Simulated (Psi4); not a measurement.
## Energy and gradient calculation of Si₂H₂OF₂

System: Si₂H₂OF₂.
Method: r2SCAN/aug-cc-pVDZ, RKS (Psi4 1.11).

The geometry comes from this level: PBE0-D4/def2-TZVP.

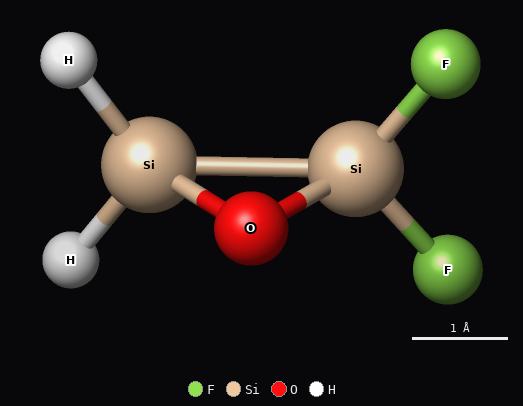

*The structure (ball-and-stick view, seen at a tilt).*

Bond lengths as drawn: F–Si 1.58 Å, H–Si 1.48 Å, O–Si 1.65 to 1.72 Å and Si–Si 2.17 Å.

Input file (input.in):
```
memory 1600 MB

molecule {
  0 1
  F      0.424200    -1.612100     1.693800
  Si     0.037900    -1.026000     0.280100
  F     -0.194200    -2.288000    -0.639100
  O      1.103500     0.077900    -0.322100
  Si    -0.304800     1.058600    -0.232800
  H     -0.202300     2.188800     0.720000
  H     -0.802800     1.532800    -1.545500
  units angstrom
  symmetry c1
}

set globals {
  basis                   aug-cc-pVDZ
  reference               rks
  scf_type                df
  scf_initial_accelerator ediis
}

result, w = gradient('r2scan', return_wfn=True)
print_variables()
```

Run as:
```bash
psi4 input.in input.out -n 1
```

Output:
```
Psi4 1.11 release

gradient() will perform analytic gradient computation.

   => Loading Basis Set <=

    Name: AUG-CC-PVDZ
    Role: ORBITAL
    Keyword: BASIS

         ---------------------------------------------------------
                                   SCF
                              RKS Reference
                        1 Threads,   1525 MiB Core
         ---------------------------------------------------------

  ==> Geometry <==

    Molecular point group: c1
    Full point group: C1

    Geometry (in Angstrom), charge = 0, multiplicity = 1:

       Center              X                  Y                   Z               Mass
    ------------   -----------------  -----------------  -----------------  -----------------
         F            0.303265145192    -1.003077551003     1.556457781707    18.998403162730
         SI          -0.083034854808    -0.416977551003     0.142757781707    27.976926534650
         F           -0.315134854808    -1.678977551003    -0.776442218293    18.998403162730
         O            0.982565145192     0.686922448997    -0.459442218293    15.994914619570
         SI          -0.425734854808     1.667622448997    -0.370142218293    27.976926534650
         H           -0.323234854808     2.797822448997     0.582657781707     1.007825032230
         H           -0.923734854808     2.141822448997    -1.682842218293     1.007825032230

  Running in c1 symmetry.

  Rotational constants: A =      0.19853  B =      0.08163  C =      0.06828 [cm^-1]
  Rotational constants: A =   5951.86790  B =   2447.33876  C =   2046.87966 [MHz]
  Nuclear repulsion =  309.676526440965517

  Charge       = 0
  Multiplicity = 1
  Electrons    = 56
  Nalpha       = 28
  Nbeta        = 28

  ==> Algorithm <==

  SCF Algorithm Type is DF.
  DIIS enabled.
  MOM disabled.
  Fractional occupation disabled.
  Guess Type is SAD.
  Energy threshold   = 1.00e-08
  Density threshold  = 1.00e-08
  Integral threshold = 1.00e-12

  ==> Primary Basis <==

  Basis Set: AUG-CC-PVDZ
    Blend: AUG-CC-PVDZ
    Number of shells: 59
    Number of basis functions: 141
    Number of Cartesian functions: 151
    Spherical Harmonics?: true
    Max angular momentum: 2

  ==> DFT Potential <==

   => LibXC <=

    Version 7.1.2

   => Composite Functional: R2SCAN <=

    r2SCAN Meta-GGA XC Functional  (0.1021/acs.jpclett.0c02405)

    Deriv               =              1
    GGA                 =           TRUE
    Meta                =           TRUE

    Exchange Hybrid     =          FALSE
    MP2 Hybrid          =          FALSE

   => Exchange Functionals <=

    1.0000   XC_MGGA_X_R2SCAN

   => Correlation Functionals <=

    1.0000   XC_MGGA_C_R2SCAN

   => LibXC Density Thresholds  <==

    XC_MGGA_C_R2SCAN:  1.00E-15
    XC_MGGA_X_R2SCAN:  1.00E-11

   => Molecular Quadrature <=

    Radial Scheme          =       TREUTLER
    Pruning Scheme         =           NONE
    Nuclear Scheme         =       TREUTLER

    Blocking Scheme        =         OCTREE
    BS radius alpha        =              1
    Pruning alpha          =              1
    Radial Points          =             75
    Spherical Points       =            302
    Total Points           =         153150
    Total Blocks           =           1219
    Max Points             =            256
    Max Functions          =            141
    Weights Tolerance      =       1.00E-15

   => Loading Basis Set <=

    Name: (AUG-CC-PVDZ AUX)
    Role: JKFIT
    Keyword: DF_BASIS_SCF

  ==> Integral Setup <==

  DFHelper Memory: AOs need 0.091 GiB; user supplied 0.091 GiB.
  SCF_SUBTYPE=INCORE selected. In-core MEM_DF algorithm will be used.
  Using in-core AOs.

  ==> MemDFJK: Density-Fitted J/K Matrices <==

    J tasked:                   Yes
    K tasked:                    No
    wK tasked:                   No
    Memory [MiB]:                92
    Algorithm:                 Core
    Schwarz Cutoff:           1E-12
    Mask sparsity (%):       0.6640
    Fitting Condition:        1E-10

   => Auxiliary Basis Set <=

  Basis Set: (AUG-CC-PVDZ AUX)
    Blend: AUG-CC-PVDZ-JKFIT
    Number of shells: 188
    Number of basis functions: 578
    Number of Cartesian functions: 673
    Spherical Harmonics?: true
    Max angular momentum: 3

  Cached 50.0% of DFT collocation blocks in 0.666 [GiB].

  Minimum eigenvalue in the overlap matrix is 2.2289042509E-04.
  Reciprocal condition number of the overlap matrix is 2.6545327776E-05.
    Using symmetric orthogonalization.

  ==> Pre-Iterations <==

  SCF Guess: Superposition of Atomic Densities via on-the-fly atomic UHF (no occupation information).

   -------------------------
    Irrep   Nso     Nmo
   -------------------------
     A        141     141
   -------------------------
    Total     141     141
   -------------------------

  ==> Iterations <==

                           Total Energy        Delta E     RMS |[F,P]|

   @DF-RKS iter SAD:  -854.73820616974717   -8.54738e+02   0.00000e+00
   @DF-RKS iter   1:  -854.77785361502993   -3.96474e-02   6.39411e-03 EDIIS/DIIS
   @DF-RKS iter   2:  -853.11963558079105    1.65822e+00   1.44094e-02 EDIIS/DIIS
   @DF-RKS iter   3:  -855.05200765314135   -1.93237e+00   2.23946e-03 EDIIS/DIIS
   @DF-RKS iter   4:  -855.08060942443592   -2.86018e-02   1.41101e-03 EDIIS/DIIS
   @DF-RKS iter   5:  -855.09304192147397   -1.24325e-02   3.07537e-04 EDIIS/DIIS
   @DF-RKS iter   6:  -855.09396002526273   -9.18104e-04   8.00804e-05 DIIS
   @DF-RKS iter   7:  -855.09402831247155   -6.82872e-05   2.33272e-05 DIIS
   @DF-RKS iter   8:  -855.09403430450152   -5.99203e-06   5.01580e-06 DIIS
   @DF-RKS iter   9:  -855.09403460084911   -2.96348e-07   7.25854e-07 DIIS
   @DF-RKS iter  10:  -855.09403460819522   -7.34610e-09   7.17930e-08 DIIS
   @DF-RKS iter  11:  -855.09403460825820   -6.29825e-11   1.93736e-08 DIIS
   @DF-RKS iter  12:  -855.09403460826252   -4.32010e-12   1.26661e-08 DIIS
   @DF-RKS iter  13:  -855.09403460826309   -5.68434e-13   2.80994e-09 DIIS
  Energy and wave function converged.

  ==> Post-Iterations <==

   Electrons on quadrature grid:
      Ntotal   =   56.0001069932 ; deviation = 1.070e-04

    Orbital Energies [Eh]
    ---------------------

    Doubly Occupied:

       1A    -65.963188     2A    -65.903830     3A    -24.532449
       4A    -24.532447     5A    -18.996016     6A     -5.318860
       7A     -5.266041     8A     -3.662283     9A     -3.661548
      10A     -3.659460    11A     -3.610452    12A     -3.607219
      13A     -3.606090    14A     -1.193785    15A     -1.173653
      16A     -0.987241    17A     -0.542253    18A     -0.523910
      19A     -0.479121    20A     -0.454963    21A     -0.440954
      22A     -0.413149    23A     -0.412122    24A     -0.402854
      25A     -0.384325    26A     -0.375373    27A     -0.310601
      28A     -0.248677

    Virtual:

      29A     -0.076904    30A     -0.019649    31A     -0.016709
      32A      0.013720    33A      0.019776    34A      0.040093
      35A      0.044824    36A      0.053514    37A      0.063991
      38A      0.071417    39A      0.071893    40A      0.096626
      41A      0.110527    42A      0.112464    43A      0.125080
      44A      0.139764    45A      0.150965    46A      0.159495
      47A      0.178134    48A      0.193557    49A      0.198714
      50A      0.220198    51A      0.228084    52A      0.233917
      53A      0.237190    54A      0.244493    55A      0.251540
      56A      0.267011    57A      0.276730    58A      0.285928
      59A      0.297456    60A      0.298559    61A      0.305241
      62A      0.318653    63A      0.331495    64A      0.342608
      65A      0.384785    66A      0.391082    67A      0.413990
      68A      0.434661    69A      0.443722    70A      0.446169
      71A      0.466992    72A      0.491548    73A      0.496331
      74A      0.528783    75A      0.537923    76A      0.541299
      77A      0.564767    78A      0.588114    79A      0.589102
      80A      0.605866    81A      0.626324    82A      0.661210
      83A      0.668271    84A      0.685844    85A      0.735996
      86A      0.782027    87A      0.784273    88A      0.823208
      89A      0.850794    90A      0.886494    91A      0.994130
      92A      1.012374    93A      1.044231    94A      1.086208
      95A      1.091764    96A      1.129504    97A      1.163289
      98A      1.167860    99A      1.200946   100A      1.266565
     101A      1.279612   102A      1.302865   103A      1.334728
     104A      1.341249   105A      1.348017   106A      1.360938
     107A      1.367026   108A      1.415051   109A      1.500468
     110A      1.505031   111A      1.583882   112A      1.640084
     113A      1.688527   114A      1.696948   115A      1.725298
     116A      1.803281   117A      1.812026   118A      1.882789
     119A      1.926115   120A      1.974737   121A      1.988222
     122A      2.080044   123A      2.097788   124A      2.652903
     125A      2.817750   126A      2.864312   127A      3.327019
     128A      3.336732   129A      3.397822   130A      3.426319
     131A      3.440703   132A      4.472301   133A      4.485174
     134A      4.522519   135A      4.540659   136A      4.600734
     137A      4.601164   138A      4.634077   139A      4.640624
     140A      4.691726   141A      4.691902

    Final Occupation by Irrep:
              A
    DOCC [    28 ]
    NA   [    28 ]
    NB   [    28 ]

  @DF-RKS Final Energy:  -855.09403460826309

   => Energetics <=

    Nuclear Repulsion Energy =            309.6765264409655174
    One-Electron Energy =               -1802.0471805905449401
    Two-Electron Energy =                 709.3835528618013768
    DFT Exchange-Correlation Energy =     -72.1069333204850267
    Empirical Dispersion Energy =           0.0000000000000000
    VV10 Nonlocal Energy =                  0.0000000000000000
    Total Energy =                       -855.0940346082630867

Computation Completed

Properties will be evaluated at   0.000000,   0.000000,   0.000000 [a0]

Properties computed using the SCF density matrix

 Multipole Moments:

 ------------------------------------------------------------------------------------
     Multipole            Electronic (a.u.)      Nuclear  (a.u.)        Total (a.u.)
 ------------------------------------------------------------------------------------

 L = 1.  Multiply by 2.5417464519 to convert [e a0] to [Debye]
 Dipole X            :          0.6525242           -1.1641693           -0.5116451
 Dipole Y            :         -6.4522613            7.1914608            0.7391995
 Dipole Z            :          1.6959732           -1.7743852           -0.0784120
 Magnitude           :                                                    0.9024107

 ------------------------------------------------------------------------------------

	total time  =         29 seconds =       0.48 minutes

         ------------------------------------------------------------
                                   SCF GRAD
         ------------------------------------------------------------

  ==> Geometry <==

    Molecular point group: c1
    Full point group: C1

    Geometry (in Angstrom), charge = 0, multiplicity = 1:

       Center              X                  Y                   Z               Mass
    ------------   -----------------  -----------------  -----------------  -----------------
         F            0.303265145192    -1.003077551003     1.556457781707    18.998403162730
         SI          -0.083034854808    -0.416977551003     0.142757781707    27.976926534650
         F           -0.315134854808    -1.678977551003    -0.776442218293    18.998403162730
         O            0.982565145192     0.686922448997    -0.459442218293    15.994914619570
         SI          -0.425734854808     1.667622448997    -0.370142218293    27.976926534650
         H           -0.323234854808     2.797822448997     0.582657781707     1.007825032230
         H           -0.923734854808     2.141822448997    -1.682842218293     1.007825032230

  Nuclear repulsion =  309.676526440965517

  ==> Basis Set <==

  Basis Set: AUG-CC-PVDZ
    Blend: AUG-CC-PVDZ
    Number of shells: 59
    Number of basis functions: 141
    Number of Cartesian functions: 151
    Spherical Harmonics?: true
    Max angular momentum: 2

  ==> DFJKGrad: Density-Fitted SCF Gradients <==

    Gradient:                    1
    J tasked:                  Yes
    K tasked:                   No
    wK tasked:                  No
    Integrals threads:           1
    Memory [MiB]:             1144
    Schwarz Cutoff:          1E-12
    Fitting Condition:       1E-10

   => Auxiliary Basis Set <=

  Basis Set: (AUG-CC-PVDZ AUX)
    Blend: AUG-CC-PVDZ-JKFIT
    Number of shells: 188
    Number of basis functions: 578
    Number of Cartesian functions: 673
    Spherical Harmonics?: true
    Max angular momentum: 3

  ==> DFT Potential <==

   => LibXC <=

    Version 7.1.2

   => Composite Functional: R2SCAN <=

    r2SCAN Meta-GGA XC Functional  (0.1021/acs.jpclett.0c02405)

    Deriv               =              1
    GGA                 =           TRUE
    Meta                =           TRUE

    Exchange Hybrid     =          FALSE
    MP2 Hybrid          =          FALSE

   => Exchange Functionals <=

    1.0000   XC_MGGA_X_R2SCAN

   => Correlation Functionals <=

    1.0000   XC_MGGA_C_R2SCAN

   => LibXC Density Thresholds  <==

    XC_MGGA_C_R2SCAN:  1.00E-15
    XC_MGGA_X_R2SCAN:  1.00E-11

   => Molecular Quadrature <=

    Radial Scheme          =       TREUTLER
    Pruning Scheme         =           NONE
    Nuclear Scheme         =       TREUTLER

    Blocking Scheme        =         OCTREE
    BS radius alpha        =              1
    Pruning alpha          =              1
    Radial Points          =             75
    Spherical Points       =            302
    Total Points           =         153150
    Total Blocks           =           1219
    Max Points             =            256
    Max Functions          =            141
    Weights Tolerance      =       1.00E-15

  -Total Gradient:
     Atom            X                  Y                   Z
    ------   -----------------  -----------------  -----------------
       1       -0.008510224748     0.012230054365    -0.030211097749
       2        0.020304943019    -0.015633986978    -0.000822949876
       3        0.004769266429     0.026715845519     0.019889779359
       4       -0.035503179403    -0.005508957102     0.011007816540
       5        0.019458264863    -0.014528913065    -0.000908289583
       6       -0.000709135369    -0.002744630469    -0.002790162558
       7        0.001010119533    -0.000836542459     0.003708376836

	total time  =          4 seconds =       0.07 minutes

  Variable Map:
  ----------------------------------------------------------------------------
  "CURRENT ENERGY"              =>    -855.094034608263
  "CURRENT REFERENCE ENERGY"    =>    -855.094034608263
  "DD SOLVATION ENERGY"         =>       0.000000000000
  "DFT FUNCTIONAL TOTAL ENERGY" =>    -855.094034608263
  "DFT TOTAL ENERGY"            =>    -855.094034608263
  "DFT VV10 ENERGY"             =>       0.000000000000
  "DFT XC ENERGY"               =>     -72.106933320485
  "GRID ELECTRONS ALPHA"        =>      28.000053496613
  "GRID ELECTRONS BETA"         =>      28.000053496613
  "GRID ELECTRONS TOTAL"        =>      56.000106993226
  "NUCLEAR REPULSION ENERGY"    =>     309.676526440966
  "ONE-ELECTRON ENERGY"         =>   -1802.047180590545
  "PCM POLARIZATION ENERGY"     =>       0.000000000000
  "PE ENERGY"                   =>       0.000000000000
  "SCF ITERATION ENERGY"        =>    -855.094034608263
  "SCF ITERATIONS"              =>      13.000000000000
  "SCF TOTAL ENERGY"            =>    -855.094034608263
  "TWO-ELECTRON ENERGY"         =>     709.383552861801
  "XC GRID RADIAL POINTS"       =>      75.000000000000
  "XC GRID SPHERICAL POINTS"    =>     302.000000000000
  "XC GRID TOTAL POINTS"        =>  153150.000000000000

  Array Variable Map:
  ----------------------------------------------------------------------------
  "CURRENT DIPOLE"              =>      -0.511645139007 ... -0.078411977512 1 by 3
  "CURRENT GRADIENT"            =>      -0.008510224748 ... 0.003708376836 7 by 3
  "DFT TOTAL GRADIENT"          =>      -0.008510224748 ... 0.003708376836 7 by 3
  "SCF DIPOLE"                  =>      -0.511645139007 ... -0.078411977512 1 by 3
  "SCF TOTAL ENERGIES"          =>    -854.738206169747 ... -855.094034608263 1 by 14
  "SCF TOTAL GRADIENT"          =>      -0.008510224748 ... 0.003708376836 7 by 3

    Psi4 run time: 0:00:33.02
```

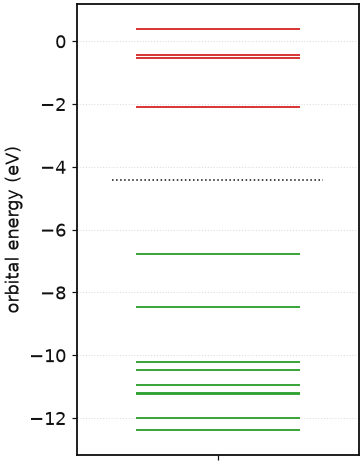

*Orbital energies near the frontier; the dotted line parts filled from empty levels, and levels within 0.02 eV of each other stand side by side.*

Highest filled −6.77 eV, lowest empty −2.09 eV, 4.68 eV apart.

Results in brief:

| quantity | value |
| --- | --- |
| outcome | converged |
| total energy | −855.094035 hartree |
| basis functions | 141 |
| largest force | 1.932 eV/Å |
| HOMO | −6.77 eV |
| LUMO | −2.09 eV |
| dipole moment | 2.29 D |
| hardware | 1 thread of Intel Xeon @ 2.90GHz (Ice Lake), 64 GiB of memory available, shared host |
| wall time | 35 s |
| peak memory | 1 GiB |
